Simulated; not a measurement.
C$_{2}$H$_{7}$GaO

```xyz
11

Ga   -0.5908   -0.5605    1.6875
C     1.4767   -0.1274   -0.1659
O    -1.6215    0.0972    0.2977
C    -1.0767    0.4597   -0.8491
H     0.2167    0.1942   -0.5846
H    -1.5215   -0.9244    2.9618
H     1.9409    0.4817    0.6023
H     1.8215    0.2015   -1.1492
H     1.7247   -1.1741   -0.0274
H    -1.2946   -0.1818   -1.7098
H    -1.0754    1.5339   -1.0632
```

A transition-state structure; geometry: PBE0-D4/def2-TZVP.

Theory: RKS PBE0-D4/def2-TZVPP.

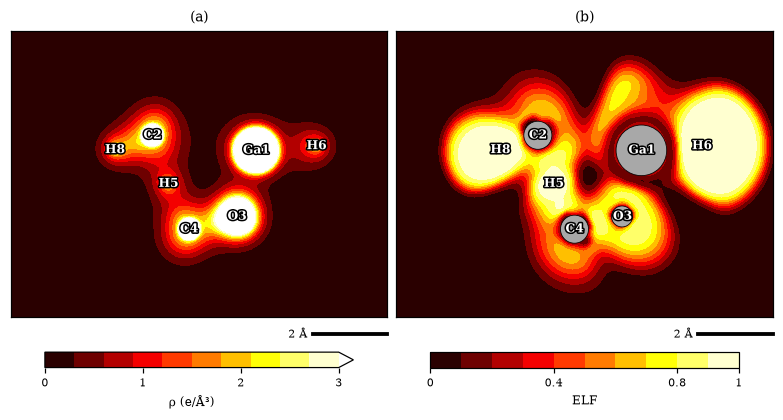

Figure 1. (a) electron density; (b) ELF on the plane of atoms O3, C4 and H5. Grey discs cover the atomic cores in the ELF map.

Question: Describe what can be read from this map.

Answer:
- The plane passes through Ga, C, O and H nuclei.
- C–O (1.32 Å): ρ is about 2.5 e/Å³ halfway; the ELF peaks at about 0.90 between the atoms (a polar covalent bond).
- Ga–O (1.85 Å): ρ at the midpoint is about 0.76 e/Å³; the ELF peaks at about 0.85 in the valence shell of O, 0.6 Å from its nucleus, and is about 0.20 at the midpoint.
- C–H (1.09 Å): ρ at the midpoint is about 2 e/Å³; the ELF climbs to about 1 towards the hydrogen, as it does in any bond to H; a covalent bond by its length.
- Ga–H (1.62 Å): ρ is about 0.86 e/Å³ halfway; the ELF climbs to about 1 towards the hydrogen.
- The ELF also peaks beside O3, away from the bonds: lone-pair regions.

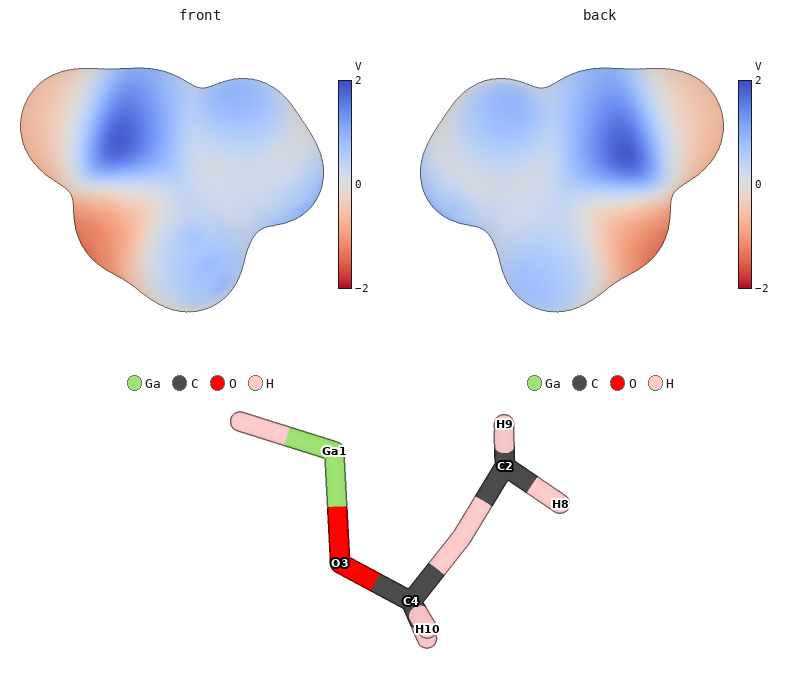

Figure 2. The electrostatic potential painted on the density surface at 0.002 e/bohr³, seen from the front and from behind; the colour scale runs from red (negative) to blue (positive). The bare structure is drawn below in the same view.

Question: Describe the electrostatic potential map.

Answer: The most negative region (about −1.3 V) lies over O3, the most positive (about +1.8 V) over Ga1. O3 is a likely acceptor of a hydrogen bond.

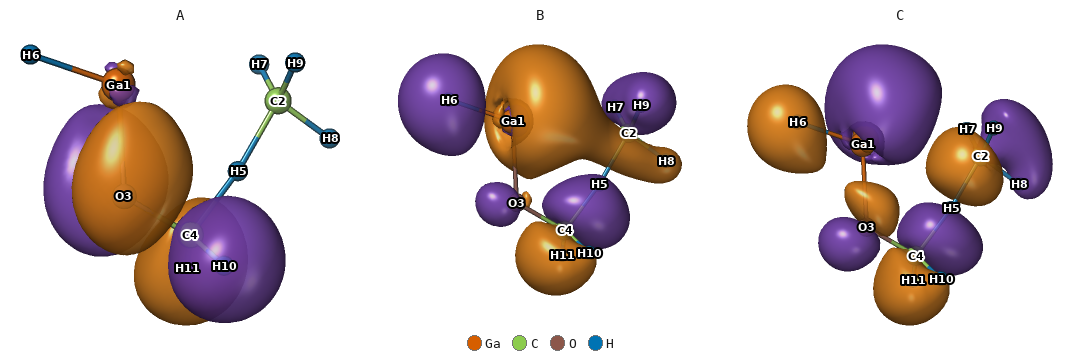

Figure 3. Three frontier orbitals at ±0.08 Å⁻³ᐟ² (orange and purple are the two phases), in no order.

Question: Which picture is the HOMO−1, the HOMO and the LUMO?

Answer: A is the HOMO−1 (−8.12 eV). Its weight (Hirshfeld) is mainly on O3 (about 60 %), C4 (about 15 %), H10 (about 10 %), H11 (about 10 %) and Ga1 (about 5 %). B is the HOMO (−5.32 eV). It lies mainly on Ga1 (about 40 %), C4 (about 20 %), H6 (about 15 %) and C2 (about 10 %). C is the LUMO (−2.22 eV). By Hirshfeld shares it lies mainly on Ga1 (about 35 %), C2 (about 20 %), C4 (about 15 %), O3 (about 10 %) and H6 (about 10 %).

Question: What is the HOMO–LUMO gap?

Answer: 3.10 eV between the orbital energies.

A run of the PBE0-D4/def2-TZVPP calculation behind this (11 atoms in its input) took 2.3 s (wall time) on 4 threads of Intel Xeon Platinum 8375C. Command: `dft run in.yaml --threads 4 --pin off --events-out ev --progress --plain --max-ram 9574MiB`. The host was shared, so the time is rough. The program was a development build.
